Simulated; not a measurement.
## FeNiAs2, from a guessed structure to a relaxed one

This structure for FeNiAs2 is made up. Its elements were placed in a known structure type with a cell scaled to their sizes. What cell does the guess relax to, and how far off was it?

Program: an electronic-structure code. Level of theory: DFT, PBEsol, plane-wave PAW, files of the set soft_1, scalar-relativistic, ferromagnetic start, cell and ions relaxed at zero pressure; PAW set soft_1, in the first sound run; inputs show where later runs differ. Results are calculated unless marked as measured.

## (1) The starting structure

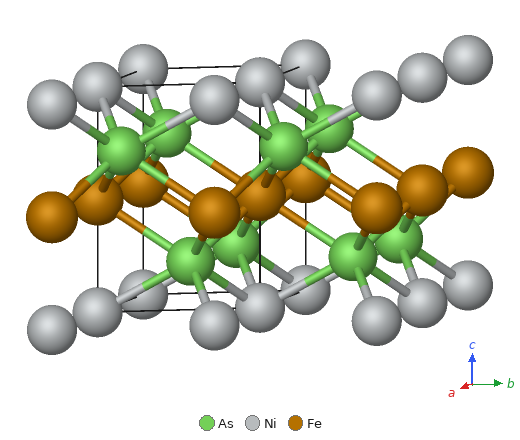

Start, viewed slightly off an axis; arsenic green, nickel light grey, iron orange. 2×2×1 cells are drawn. Bonds to atoms that aren't drawn are left out. Some periodic images of atoms are drawn too.

## (2) Relaxing cell and atoms

The guess takes its coordinates from another compound and its volume from a rule, so the cell and any free coordinates are relaxed together.

File input.yaml:

```yaml
crystal:
  lattice:
    - [3.628, 0.0, 0.0]
    - [-1.814, 3.141940165, 0.0]
    - [0.0, 0.0, 4.913]
  atoms:
    - { symbol: As, position: [0.666666667, 0.333333333, 0.761] }
    - { symbol: As, position: [0.333333333, 0.666666667, 0.239] }
    - { symbol: Ni, position: [0.0, 0.0, 0.0], spin: 1.0 }
    - { symbol: Fe, position: [0.0, 0.0, 0.5], spin: 3.0 }
magnetization:
  spin_polarized: true
kpoints:
  mp_grid: { grid: [8, 8, 6] }
scf:
  occupations: { method: fermi_dirac, width: 0.05 }
hamiltonian:
  xc: pbesol
  pseudopotentials: { kind: paw, paw: { folder: soft_1 }, xc_functional: pbe }
relax:
  f_tol: 0.015
  max_steps: 70
  cell: {}
output:
  forces: true
  stress: true
```

Run with:

```sh
> dft run input.yaml --threads 4 --pin off --max-ram 8192MiB --backend cpu --events-out ev --progress --plain --runs-dir out
```

Numbers of over 12 decimals in the logs are rounded to 6 here.

Output:

```text
Engine: dft, aarch64-unknown-linux-gnu
Pseudopotentials: kind: paw
Pseudopotential: As, paw, valence charge 15, recommended cutoff 420 eV (normal), soft_1/As.paw
Pseudopotential: Ni, paw, valence charge 18, recommended cutoff 420 eV (normal), soft_1/Ni.paw
Pseudopotential: Fe, paw, valence charge 16, recommended cutoff 420 eV (normal), soft_1/Fe.paw
Functional definition: PBEsol
  exchange = pbesol_x
  correlation = pbesol_c
Crystal: 4 atoms, lattice volume = 56.003 Å³
Basis set: ecut = 420 eV, 1097 PW (Γ), exchange–correlation on 50×50×72 points (8 copies of the dense FFT grid, shifted against one another)
Bands: 41, of which v1, the nominal top of the filled ones, is band 32 counted from 1 (31 counted from 0)
Symmetry: 12 space group operations
Space group: P-3m1 (ITA 164), of the structure as read, at distance tolerance 3.8e-5 Å
Magnetic group: BNS 164.85 (UNI 1315), of the structure as read, at distance tolerance 3.8e-5 Å
k-points: 50 of 384
Non-local potential: As, projectors of the file, l = 0: 2, l = 1: 2, l = 2: 3, l = 3: 1
Non-local potential: Ni, projectors of the file, l = 0: 3, l = 1: 2, l = 2: 3, l = 3: 1
Non-local potential: Fe, projectors of the file, l = 0: 3, l = 1: 2, l = 2: 3, l = 3: 1
PAW form: soft (Blöchl's): semilocal exchange-correlation on the pseudo side does not see the compensation charge
PAW frozen core: As, regenerated for the run's functional, and the local potential with it (the file was generated under x = pbe(κ = 0.804, μ = 0.219515), c = pbe(β = 0.066725))
PAW frozen core: Ni, regenerated for the run's functional, and the local potential with it (the file was generated under x = pbe(κ = 0.804, μ = 0.219515), c = pbe(β = 0.066725))
PAW frozen core: Fe, regenerated for the run's functional, and the local potential with it (the file was generated under x = pbe(κ = 0.804, μ = 0.219515), c = pbe(β = 0.066725))
PAW one-centre angular grid: As, 590 points (default); XC on 64 Gauss nodes
PAW one-centre angular grid: Ni, 590 points (default); XC on 64 Gauss nodes
PAW one-centre angular grid: Fe, 590 points (default); XC on 64 Gauss nodes
Initial density: superposition of atomic densities (chi_scale 0.1, normalization cell)
Starting moments: Σ|m| = 4 μB on 2 of 4 sites
Initial wavefunctions: pseudopotential atomic-orbital guess
Functional: x = pbesol(κ = 0.804, μ = 0.123457), c = pbesol(β = 0.046)
iter 1 solved again at ethr=1.47e-3 eV; its pass at ethr=3.10e-3 eV (dr2=9.39e-1 eV) is discarded
SCF iter   1: F=—  HF=-19878.143821 eV  |F-HF|=—  |Δ(HF+E_count)|=         —  Δρ=3.57e-2 (↑3.57e-2 ↓2.55e-2)  dr2=9.50e-1  dr2_m=1.64e-1  M=3.221 μB ∫|m|=3.491 μB  β_m=0.30  ethr=1.47e-3  ⟨swp⟩=1.0  Hψ=19596  notcnv=0
Mixer restart at iter 1: flushing history
preconditioner: auto → Kerker (q_TF=auto, 2.790 Å⁻¹)  [metal: Δε(μ)=0.013 eV  Ē_g=9.173 eV  σ=0.050 eV  W_gap=0.07  n_scr=22 (ndim 8)  ℏωp=26.3 eV  f_vac=0.000  D(μ)=3.31/eV (n_scr^D=34)]
spin=Collinear: Kerker preconditioning applied to the charge; magnetization (m = ρ↑ − ρ↓) channel mixes plain (no charge-response kernel on spin).
SCF iter   2: F=—  HF=-19878.400402 eV  |F-HF|=—  |Δ(HF+E_count)|=   2.57e-1  Δρ=3.04e-2 (↑1.85e-2 ↓3.04e-2)  dr2=6.22e-1  dr2_m=2.11e-1  M=3.034 μB ∫|m|=3.310 μB  β_m=0.47  ethr=1.47e-3  ⟨swp⟩=2.2  Hψ=5218  notcnv=0
SCF iter   3: F=—  HF=-19879.561349 eV  |F-HF|=—  |Δ(HF+E_count)|=    1.16e0  Δρ=3.23e-2 (↑1.74e-2 ↓3.23e-2)  dr2=6.22e-1  dr2_m=2.60e-1  M=2.738 μB ∫|m|=3.058 μB  β_m=0.33  ethr=9.71e-4  ⟨swp⟩=2.9  Hψ=6037  notcnv=0  defer=161
SCF iter   4: F=—  HF=-19880.063367 eV  |F-HF|=—  |Δ(HF+E_count)|=   5.02e-1  Δρ=3.13e-2 (↑1.56e-2 ↓3.13e-2)  dr2=5.31e-1  dr2_m=2.33e-1  M=2.507 μB ∫|m|=2.868 μB  β_m=0.29  ethr=9.71e-4  ⟨swp⟩=2.4  Hψ=5121  notcnv=0  defer=231
SCF iter   5: F=—  HF=-19880.399423 eV  |F-HF|=—  |Δ(HF+E_count)|=   3.36e-1  Δρ=1.94e-2 (↑1.94e-2 ↓1.75e-2)  dr2=1.90e-1  dr2_m=1.43e-1  M=2.325 μB ∫|m|=2.690 μB  β_m=0.35  ethr=8.30e-4  ⟨swp⟩=2.8  Hψ=5850  notcnv=0  defer=239
SCF iter   6: F=—  HF=-19880.809072 eV  |F-HF|=—  |Δ(HF+E_count)|=         —  Δρ=3.60e-2 (↑3.60e-2 ↓2.23e-2)  dr2=2.39e-1  dr2_m=3.65e-1  M=1.608 μB ∫|m|=1.859 μB  β_m=0.80  ethr=2.97e-4  ⟨swp⟩=2.9  Hψ=6599  notcnv=0  defer=239
Mixer restart at iter 6: flushing history
SCF iter   7: F=—  HF=-19880.821334 eV  |F-HF|=—  |Δ(HF+E_count)|=   1.23e-2  Δρ=2.54e-2 (↑1.71e-2 ↓2.54e-2)  dr2=5.21e-1  dr2_m=5.43e-2  M=1.533 μB ∫|m|=1.747 μB  β_m=0.80  ethr=2.97e-4  ⟨swp⟩=3.0  Hψ=8984  notcnv=0  defer=254
SCF iter   8: F=—  HF=-19880.940055 eV  |F-HF|=—  |Δ(HF+E_count)|=   1.19e-1  Δρ=2.61e-2 (↑2.61e-2 ↓2.40e-2)  dr2=6.14e-1  dr2_m=7.51e-2  M=1.403 μB ∫|m|=1.587 μB  β_m=0.68  ethr=2.97e-4  ⟨swp⟩=4.5  Hψ=9620  notcnv=0  defer=248
SCF iter   9: F=—  HF=-19880.791852 eV  |F-HF|=—  |Δ(HF+E_count)|=   1.48e-1  Δρ=8.68e-3 (↑8.68e-3 ↓5.01e-3)  dr2=4.90e-2  dr2_m=8.39e-3  M=1.312 μB ∫|m|=1.478 μB  β_m=0.70  ethr=2.97e-4  ⟨swp⟩=3.1  Hψ=9093  notcnv=0  defer=250
SCF iter  10: F=—  HF=-19880.785112 eV  |F-HF|=—  |Δ(HF+E_count)|=   6.74e-3  Δρ=3.36e-3 (↑3.02e-3 ↓3.36e-3)  dr2=2.12e-2  dr2_m=2.96e-4  M=1.264 μB ∫|m|=1.421 μB  β_m=0.61  ethr=7.66e-5  ⟨swp⟩=3.0  Hψ=8207  notcnv=0  defer=250
SCF iter  11: F=—  HF=-19880.777762 eV  |F-HF|=—  |Δ(HF+E_count)|=   7.35e-3  Δρ=3.30e-3 (↑9.62e-4 ↓3.30e-3)  dr2=5.95e-3  dr2_m=1.30e-3  M=1.261 μB ∫|m|=1.412 μB  β_m=0.81  ethr=3.31e-5  ⟨swp⟩=2.1  Hψ=6935  notcnv=0  defer=250
SCF iter  12: F=—  HF=-19880.782230 eV  |F-HF|=—  |Δ(HF+E_count)|=   4.47e-3  Δρ=6.01e-4 (↑4.89e-4 ↓6.01e-4)  dr2=3.98e-4  dr2_m=1.68e-5  M=1.311 μB ∫|m|=1.469 μB  β_m=0.85  ethr=9.30e-6  ⟨swp⟩=2.0  Hψ=5847  notcnv=0  defer=257
SCF iter  13: F=—  HF=-19880.782495 eV  |F-HF|=—  |Δ(HF+E_count)|=   2.64e-4  Δρ=4.89e-4 (↑2.55e-4 ↓4.89e-4)  dr2=1.15e-4  dr2_m=4.88e-5  M=1.327 μB ∫|m|=1.487 μB  β_m=0.93  ethr=6.21e-7  ⟨swp⟩=2.0  Hψ=7163  notcnv=0  defer=257
SCF iter  14: F=—  HF=-19880.782510 eV  |F-HF|=—  |Δ(HF+E_count)|=   1.50e-5  Δρ=2.15e-4 (↑1.68e-4 ↓2.15e-4)  dr2=3.66e-5  dr2_m=9.42e-6  M=1.331 μB ∫|m|=1.492 μB  β_m=0.83  ethr=1.79e-7  ⟨swp⟩=2.0  Hψ=5890  notcnv=0  defer=257
SCF iter  15: F=—  HF=-19880.782499 eV  |F-HF|=—  |Δ(HF+E_count)|=   1.04e-5  Δρ=2.80e-4 (↑3.79e-5 ↓2.80e-4)  dr2=5.17e-5  dr2_m=1.06e-5  M=1.337 μB ∫|m|=1.498 μB  β_m=0.88  ethr=5.72e-8  ⟨swp⟩=2.0  Hψ=6871  notcnv=0  defer=257
SCF iter  16: F=—  HF=-19880.782499 eV  |F-HF|=—  |Δ(HF+E_count)|=   2.97e-7  Δρ=8.77e-5 (↑5.69e-5 ↓8.77e-5)  dr2=9.73e-6  dr2_m=3.24e-7  M=1.335 μB ∫|m|=1.496 μB  β_m=0.80  ethr=5.72e-8  ⟨swp⟩=2.0  Hψ=4757  notcnv=0  defer=257
[...]
relax step   6: F+E_penalty+E_count = -19880.95867482 eV  Δ(F+E_penalty+E_count) = -7.406e-6 eV  max|allowed force component| = 2.951e-4 eV/Å  Δτ_max = 0.0008 Å  P = +0.002 GPa  Ω = 54.032 Å³  energy of the carried Pulay correction = +9.947e-4 eV  (10 SCF iters, dr2 threshold 6.67e-8 eV, accepted)
Basis set: ecut = 420 eV, 1043 PW (Γ), exchange–correlation on 48×48×72 points (8 copies of the dense FFT grid, shifted against one another)
Initial wavefunctions: pseudopotential atomic-orbital guess (no wavefunctions were taken with the density)
iter 1 solved again at ethr=3.63e-8 eV; its pass at ethr=3.10e-3 eV (dr2=2.33e-5 eV) is discarded
SCF iter   1: F=—  HF=-19880.957747 eV  |F-HF|=—  |Δ(HF+E_count)|=         —  Δρ=1.22e-4 (↑1.22e-4 ↓1.22e-4)  dr2=1.05e-5  dr2_m=9.82e-13  M=-0.000 μB ∫|m|=0.000 μB  β_m=0.65  ethr=3.63e-8  ⟨swp⟩=3.9  Hψ=29008  notcnv=0
preconditioner: auto → none  [metal: Δε(μ)=0.026 eV  Ē_g=9.447 eV  σ=0.050 eV  W_gap=0.13  n_scr=8 (ndim 8)  ℏωp=26.7 eV  f_vac=0.003  D(μ)=2.71/eV (n_scr^D=22)]
SCF iter   2: F=—  HF=-19880.957762 eV  |F-HF|=—  |Δ(HF+E_count)|=   1.51e-5  Δρ=8.04e-5 (↑8.04e-5 ↓8.04e-5)  dr2=9.09e-6  dr2_m=5.64e-13  M=-0.000 μB ∫|m|=0.000 μB  β_m=0.37  ethr=1.63e-8  ⟨swp⟩=2.0  Hψ=6948  notcnv=0
SCF iter   3: F=—  HF=-19880.957762 eV  |F-HF|=—  |Δ(HF+E_count)|=   5.62e-9  Δρ=4.16e-5 (↑4.16e-5 ↓4.16e-5)  dr2=5.85e-7  dr2_m=6.45e-13  M=-0.000 μB ∫|m|=0.000 μB  β_m=0.42  ethr=1.42e-8  ⟨swp⟩=2.0  Hψ=6780  notcnv=0
SCF iter   4: F=—  HF=-19880.957765 eV  |F-HF|=—  |Δ(HF+E_count)|=   2.84e-6  Δρ=1.54e-5 (↑1.54e-5 ↓1.54e-5)  dr2=2.19e-7  dr2_m=4.66e-13  M=-0.000 μB ∫|m|=0.000 μB  β_m=0.38  ethr=9.13e-10  ⟨swp⟩=2.0  Hψ=4860  notcnv=0
SCF iter   5: F=—  HF=-19880.957766 eV  |F-HF|=—  |Δ(HF+E_count)|=   5.38e-7  Δρ=8.61e-6 (↑8.61e-6 ↓8.60e-6)  dr2=1.08e-7  dr2_m=1.61e-13  M=-0.000 μB ∫|m|=0.000 μB  β_m=0.50  ethr=3.42e-10  ⟨swp⟩=2.0  Hψ=5097  notcnv=0
SCF iter   6: F=—  HF=-19880.957766 eV  |F-HF|=—  |Δ(HF+E_count)|=   7.36e-7  Δρ=4.57e-6 (↑4.57e-6 ↓4.56e-6)  dr2=4.41e-8  dr2_m=6.05e-14  M=-0.000 μB ∫|m|=0.000 μB  β_m=0.57  ethr=1.69e-10  ⟨swp⟩=2.0  Hψ=6740  notcnv=0
SCF iter   7: F=—  HF=-19880.957767 eV  |F-HF|=—  |Δ(HF+E_count)|=   2.61e-7  Δρ=2.33e-6 (↑2.33e-6 ↓2.32e-6)  dr2=1.21e-8  dr2_m=1.25e-14  M=-0.000 μB ∫|m|=0.000 μB  β_m=0.73  ethr=6.89e-11  ⟨swp⟩=2.0  Hψ=6844  notcnv=0
SCF iter   8: F=—  HF=-19880.957767 eV  |F-HF|=—  |Δ(HF+E_count)|=   6.75e-8  Δρ=7.12e-7 (↑7.12e-7 ↓7.08e-7)  dr2=1.09e-9  dr2_m=2.83e-15  M=-0.000 μB ∫|m|=0.000 μB  β_m=0.65  ethr=1.89e-11  ⟨swp⟩=2.1  Hψ=7314  notcnv=0
SCF iter   9: F=—  HF=-19880.957765 eV  |F-HF|=—  |Δ(HF+E_count)|=   1.23e-6  Δρ=1.44e-7 (↑1.44e-7 ↓1.44e-7)  dr2=4.09e-11  dr2_m=2.13e-15  M=-0.000 μB ∫|m|=0.000 μB  β_m=0.68  ethr=1.70e-12  ⟨swp⟩=2.1  Hψ=7252  notcnv=0
SCF iter  10: F=—  HF=-19880.957765 eV  |F-HF|=—  |Δ(HF+E_count)|=  6.55e-11  Δρ=1.28e-7 (↑1.28e-7 ↓1.28e-7)  dr2=3.14e-11  dr2_m=1.24e-15  M=-0.000 μB ∫|m|=0.000 μB  β_m=0.84  ethr=1.00e-12  ⟨swp⟩=1.9  Hψ=4263  notcnv=0
SCF iter  11: F=—  HF=-19880.957765 eV  |F-HF|=—  |Δ(HF+E_count)|=  8.00e-11  Δρ=8.01e-8 (↑8.01e-8 ↓7.94e-8)  dr2=1.26e-11  dr2_m=2.24e-16  M=-0.000 μB ∫|m|=0.000 μB  β_m=0.92  ethr=1.00e-12  ⟨swp⟩=1.6  Hψ=4186  notcnv=0
SCF iter  12: F=—  HF=-19880.957765 eV  |F-HF|=—  |Δ(HF+E_count)|=  1.09e-11  Δρ=2.94e-8 (↑2.94e-8 ↓2.94e-8)  dr2=1.31e-12  dr2_m=4.25e-18  M=-0.000 μB ∫|m|=0.000 μB  β_m=0.81  ethr=1.00e-12  ⟨swp⟩=1.0  Hψ=4100  notcnv=0
SCF iter  13: F=-19880.957765 eV  HF=-19880.957765 eV  |F-HF|=2.18e-11  |Δ(HF+E_count)|=  3.64e-12  Δρ=1.06e-7 (↑1.06e-7 ↓1.06e-7)  dr2=2.62e-11  dr2_m=1.34e-19  M=0.000 μB ∫|m|=0.000 μB  ethr=1.00e-12  ⟨swp⟩=3.0  Hψ=14016  notcnv=0
the starting moments were not kept: the SCF closed with an absolute magnetisation of 1.6e-9 μB, where they sum to 4 μB in size (2 sites). That is at most 0.1 of that sum. Measured as dr2_m measures the in/out step, that magnetisation stands 2.8e-18 eV from none, at or under the dr2_threshold of 4.0e-11 eV: it is no larger than a step whose dr2_m would equal this threshold.
SCF 7 converged in 13 iterations: F = -19880.957765 eV  dr2 = 2.62e-11
relax step   7: F+E_penalty+E_count = -19880.95776545 eV  Δ(F+E_penalty+E_count) = +9.094e-4 eV  max|allowed force component| = 4.461e-4 eV/Å  Δτ_max = 0.0000 Å  P = +0.002 GPa  Ω = 54.032 Å³  stress off target by 3.37e-2 GPa  SCF on the basis re-selected at this cell (its energy is not comparable with the rows above)  (13 SCF iters)
basis re-selected at this cell: Δ(F+E_penalty+E_count) = +9.094e-4 eV, ΔP = -0.001 GPa vs the last step (what re-selecting the basis moved, of the pressure what is left beyond the Pulay correction that the steps carried, after the strain that the cell walked since its last selection, with what the two solves' SCF thresholds leave and, on support functions, any second-order correction that the steps lacked; it is no measure of the basis error at this ecutwfc). The dense FFT grid was sized anew with the basis: this SCF ran on 24×24×36 points, the steps before it on 25×25×36, so part of this shift can come from that change (see relax.cell in the input reference). [rest of the remark cut]
SCF converged after 13 iterations
Magnetization: 0.0000 μB (32.0000 up, 32.0000 down)
Absolute magnetization: 0.0000 μB (∫|ρ↑−ρ↓|, with the PAW one-centre terms)
Spin contamination: 0.0000 ħ² per cell (⟨S²⟩ above its minimum at these occupations)
Per-site moments (μB) at R_I (Å): [(-2.0613804001591543e-11, 0.977098), (-2.0613981174633374e-11, 0.977098), (-6.594741976708167e-11, 0.997006), (1.3287462810836043e-9, 0.977098)]
Free energy (F): -19880.957765 eV
Harris-Foulkes:  -19880.957765 eV  (|F-HF|=2.18e-11)
Internal energy: -19880.935069 eV  (E = F + TS)
E sigma→0 (E₀):  -19880.946417 eV
Entropy (-TS):   -0.022697 eV (-5.674 meV/atom)
Fermi energy:    16.031953 eV
--- Per-component energies (eV) ---
  E_band       = -887.139013
  E_kinetic    = 877.614308
  E_local      = -8741.310263  (includes V_loc(G=0)·N_el)
  E_nonlocal   = -603.989501
  E_hartree    = 4588.632515
  E_xc         = -365.840032
  E_vxc        = -439.808167  (∫ρ·V_xc dr)
  E_paw        = -6920.064828  (= ΣΔE_a)
  E_vpaw       = -1156.909787  (= ΣTr[D̂ρ^β])
  E_aug_tail   = -0.000295  (compensation charges beyond the density's cutoff)
  E_ewald      = -8718.286325
  E_core_change = 2.309352  (= ΣΔE_core)
  E_smearing   = -0.022697  (= −TS)
  E_closure    = -0.000000  (closes the sum)
  Σ components = -19880.957765   (vs F -19880.957765, Δ=0.00e0)
--- Forces (eV/Å), atoms counted from 1 ---
  atom   1  As    -0.00000000    -0.00000000     0.00044613
  atom   2  As     0.00000000     0.00000000    -0.00044613
  atom   3  Ni     0.00000000     0.00000000     0.00000000
  atom   4  Fe     0.00000000     0.00000000     0.00000000
  max |Σ_I F_I| component: 3.47e-18 eV/Å
--- Stress (GPa, compression-positive) ---
       -0.014249      -0.000000       0.000000
        0.000000      -0.014249      -0.000000
        0.000000      -0.000000       0.033666
  P = ⅓ Tr σ = 0.0017 GPa (0.017 kbar)
--- Relaxed structure (6 steps of the walk, 5 accepted, 1 SCFs on fresh bases) ---
  F+E_penalty+E_count = -19880.95776545 eV   max|allowed force component| = 4.461e-4 eV/Å   (the final SCF, on the basis selected at the relaxed cell)
  cell:  # Å, volume = 54.0322 Å³
    - [3.536301, 0, -3.939983496430212e-18]
    - [-1.768150, 3.062526, 1.969991748215106e-18]
    - [-5.3354848174602615e-18, 0, 4.989120]
  atoms:
    - { symbol: As, position: [0.666667, 0.333333, 0.740721] }
    - { symbol: As, position: [0.333333, 0.666667, 0.259279] }
    - { symbol: Ni, position: [0, 0, 3.5308843394602214e-19] }
    - { symbol: Fe, position: [0, 0, 0.500000] }
```

Run time: 44 s. Hardware: 4 threads of Arm Neoverse V1, shared host; peak memory 0.54 GiB.

Step by step:

| step | energy less that of the first step (eV) | largest force component (eV/Å) | pressure (GPa) | volume (Å³) |
| --- | --- | --- | --- | --- |
| 1 | 0.0000 | 0.7257 | -2.77 | 56.00 |
| 2 | -0.1285 | 0.6073 | -3.34 | 55.09 |
| 3 | 0.4336 | 2.3450 | 22.04 | 49.69 |
| 4 | -0.1728 | 0.1448 | -1.14 | 54.37 |
| 5 | -0.1762 | 0.0107 | 0.16 | 53.99 |
| 6 | -0.1762 | 0.0003 | 0.00 | 54.03 |
| 7* | -0.1753 | 0.0004 | 0.00 | 54.03 |

Relaxation steps marked * repeat the geometry before them on a plane-wave basis chosen anew for their cell, so energy and pressure can jump there. Relaxation step 3 was tried and not accepted.

The run keeps the 12 symmetry operations that it works with, so distortions that break them were not tested.

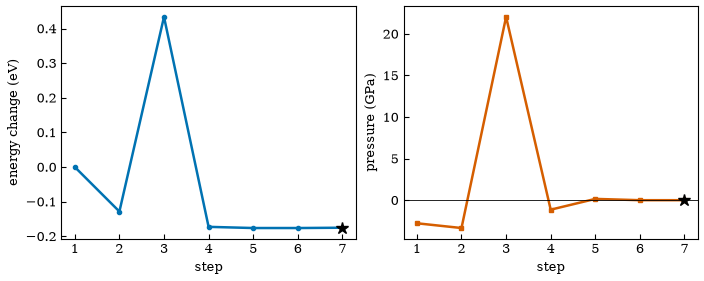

Energy and pressure along the relaxation. Stars mark steps on a basis chosen anew.

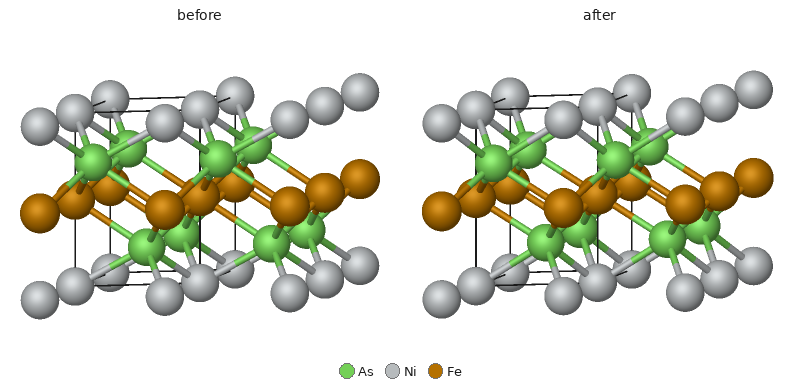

Before and after, at one scale. Bonds to atoms that aren't drawn are left out.

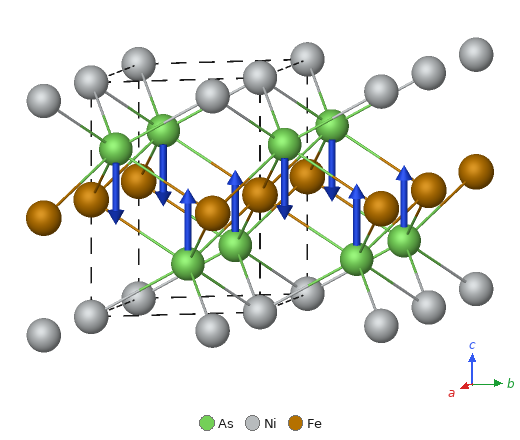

Displacements in the relaxation, exaggerated, measured against the changing cell; the longest in the cell stands for 0.10 Å. Bonds to atoms that aren't drawn are left out. 2×2×1 cells are drawn. Some periodic images of atoms are drawn too.

| conventional cell, symmetrised | before | after | change |
| --- | --- | --- | --- |
| a (Å) | 3.628 | 3.536 | -2.5 % |
| b (Å) | 3.628 | 3.536 | -2.5 % |
| c (Å) | 4.913 | 4.989 | +1.5 % |
| volume (Å³/atom) | 14.00 | 13.51 | -3.5 % |

The atoms that moved most (Å, as changes of fractional coordinates times the final cell):

| atom | dx | dy | dz | length |
| --- | --- | --- | --- | --- |
| As2 | 0.000 | 0.000 | 0.101 | 0.101 |
| As1 | 0.000 | 0.000 | -0.101 | 0.101 |

This step gave:

```yaml
free_energy: -19880.9578 eV
energy_at_zero_smearing: -19880.9464 eV
smearing_term_ts: 0.02270 eV
fermi_energy: 16.03 eV
electrons: 64
symmetry_operations: 12
pressure: 0.001723 GPa
```

Shortest distances by pair of elements, guess and relaxed (not always the same contact):

| pair | guess (Å) | relaxed (Å) |
| --- | --- | --- |
| As–Fe | 2.456 | 2.369 |
| As–Ni | 2.401 | 2.417 |
| Fe–Ni | 2.457 | 2.495 |
| As–As | 3.147 | 3.152 |
| Ni–Ni | 3.628 | 3.536 |

The relaxation ends with a largest force component of 4.5e-4 eV/Å and a pressure of 0.00 GPa. The starting moments have collapsed: the run ends non-magnetic.

[end of part 1 of 2]

[Logs are printed without paths, hosts, clocks, repeated set-up lines and the standing remarks that a program may print on its own settings, such as how far it seeks lower states.]

[Hosts, paths, dates, database ids (printed as entryN), source tags and the programs' standing remarks are cut or masked in the printed files.]
